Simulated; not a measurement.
```sh
dft run in.yaml --threads 2 --pin off --events-out ev --progress --plain --max-ram 4352MiB
```

```yaml
crystal:
  periodic: [false, false, false]
  atoms:
    - {symbol: O, position_ang: [-1.836750, 0.580835, -0.504534]}
    - {symbol: Al, position_ang: [-0.233633, 0.809554, 0.011494]}
    - {symbol: B, position_ang: [1.145811, -0.713440, -0.552342]}
    - {symbol: Cl, position_ang: [1.614123, -1.901464, 0.648641]}
    - {symbol: H, position_ang: [-2.551669, 1.176214, -0.284951]}
    - {symbol: H, position_ang: [0.123202, 2.091928, 0.883439]}
    - {symbol: H, position_ang: [1.672376, -0.869330, -1.615566]}
basis:
  gaussian: {orbitals: def2-TZVPP}
hamiltonian: {xc: pbe0, dispersion: d4}
output: {orbitals: {seedname: orbitals}}
```

Work out the structure from the coordinates.

Formula AlBClH3O. The point group is C1. Coordination: 1 O bent; 1 Al trigonal planar; 1 B trigonal planar.

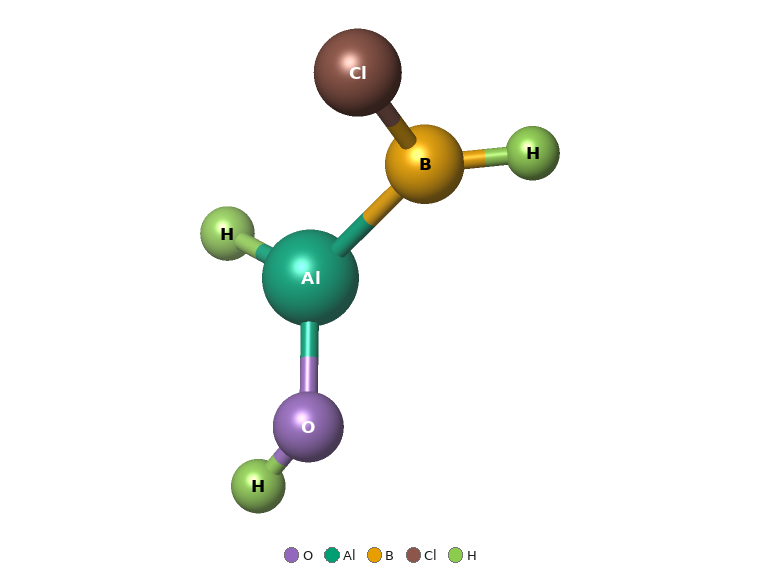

Run time: the PBE0-D4/def2-TZVPP run behind this (7 atoms in its input) took 3.1 s of wall time on 2 threads of Arm Neoverse V1. The host was shared, and the program was a development build.
